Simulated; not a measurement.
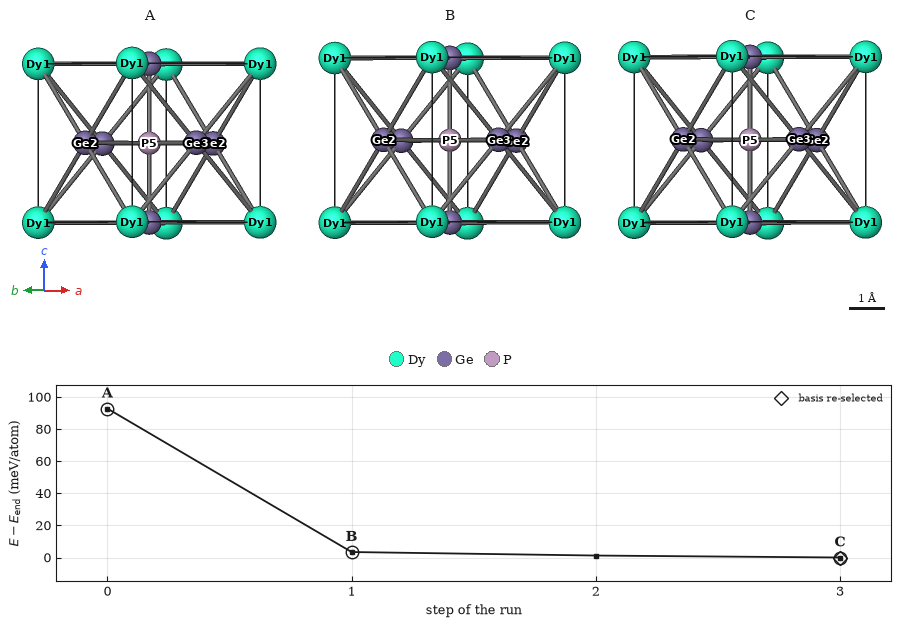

Frames of a relaxation of solid DyGe3P (a generated structure, set up in Pm-3m) (coarse preliminary run), marked on the history of the run. The picture is a ball-and-stick view of the cell of the calculation, seen from a free direction.

Computed with an electronic-structure code, DFT PBE, scalar-relativistic, plane waves, PAW; 4f electrons in the core of a trivalent norm-conserving potential.

Input file:
```yaml
crystal:
  lattice:
    - [4.55485395, 0.0, 0.0]
    - [0.0, 4.55485395, 0.0]
    - [0.0, 0.0, 4.55485395]
  atoms:
    - { symbol: Dy, position: [0.0, 0.0, 0.0] }
    - { symbol: Ge, position: [0.0, 0.5, 0.5] }
    - { symbol: Ge, position: [0.5, 0.0, 0.5] }
    - { symbol: Ge, position: [0.5, 0.5, 0.0] }
    - { symbol: P, position: [0.5, 0.5, 0.5] }
basis:
  ecutwfc: 630
kpoints:
  mp_grid: { grid: [4, 4, 4] }
hamiltonian:
  xc: pbe
  pseudopotentials:
    kind: paw
    paw: { Dy: "pseudopotentials/pbe/nc/lanthanide_3plus/Dy.nc.paw" }
scf:
  occupations: { method: gaussian, width: 0.1 }
  lower_state_search: "off"
output:
  forces: true
  stress: true
  eigenvalues: true
relax:
  adjacent_minimum: "off"
  f_tol: 0.04
  max_steps: 70
  cell: { stress_tol: 0.4 }
```

Command:
```bash
dft run input.yaml --threads 1 --pin off --max-ram 2560MiB --backend cpu --events-out ev --progress --plain --runs-dir out
```

### Describe the path.

After 2 accepted moves (3 points after the start) the energy has fallen by 92.7 meV per atom. All forces vanish by symmetry, so only the cell relaxes. Pressure: 12.48 GPa at the start and 0.39 GPa at the end. At 1 point the geometry stayed and the basis and grid were re-selected for the new cell (energy shift of 1.2 meV per atom at most each time). No atom moves by more than 0.005 Å relative to the cell. The drawn cell changes as follows: a = b = c 4.555 → 4.751 Å (+4.3 %); the volume changes by +13.5 %. Some distances before and after: Dy1–Ge2 3.221 → 3.360 Å, Ge2–P5 2.277 → 2.376 Å. The space group stays Pm-3m (No. 221). The run took 6.6 s on 1 thread of AMD EPYC 9R45 96-Core Processor (Zen 5), on a shared host, peak memory 0.45 GiB. From step 0 to 1: volume +11.5 %, energy −89.3 meV per atom. From step 1 to 3: volume +1.8 %, energy −3.4 meV per atom.
